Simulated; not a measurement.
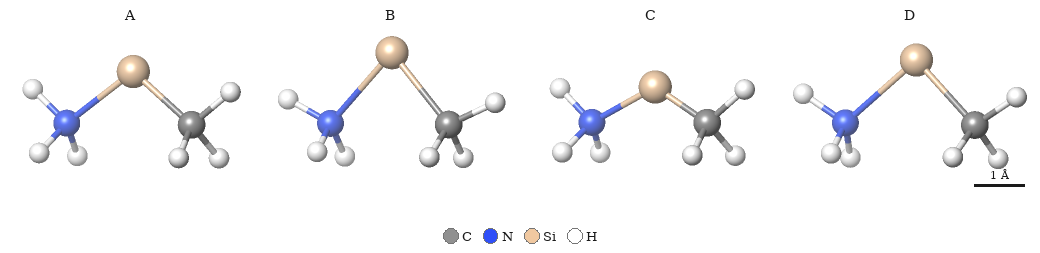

4 geometries from one relaxation of CH$_{6}$NSi (charge −1), in shuffled order. A ball-and-stick model, seen at a tilt.

It is one of the separated reactants of a reaction.

Theory: RKS PBE-D4/def2-SVPD. Settings: force threshold 0.03 eV/Å; at most 250 steps.

**Order the frames from highest to lowest energy.**

C, A, D, B. They are steps 0, 2, 4, 10, at +152.8 kcal/mol, +15.8 kcal/mol, +2.53 kcal/mol relative to the last. The energy falls by 152.8 kcal/mol in 9 accepted moves (10 points after the start). Largest force component: 25 eV/Å at the start, 0.021 eV/Å at the end. The line search rejected the trial step at point 9 of the run. The Si atom moves most after the best rigid fit: 0.70 Å. Largest moves by element: Si 0.70 Å, H 0.35 Å, N 0.13 Å, C 0.11 Å. Among the contacts that change: C–Si 1.419 → 1.991 Å, N–Si 1.647 → 2.088 Å, H–N 1.020 → 1.087 Å, H–N 1.020 → 1.032 Å. Among the angles between lasting bonds that change: C–Si–N 123.3° → 89.2°, Si–N–H 118.8° → 103.3°, H–N–H 99.3° → 107.4°. Cost: 31 s on 2 threads of Arm Neoverse V1, with other jobs on the host.
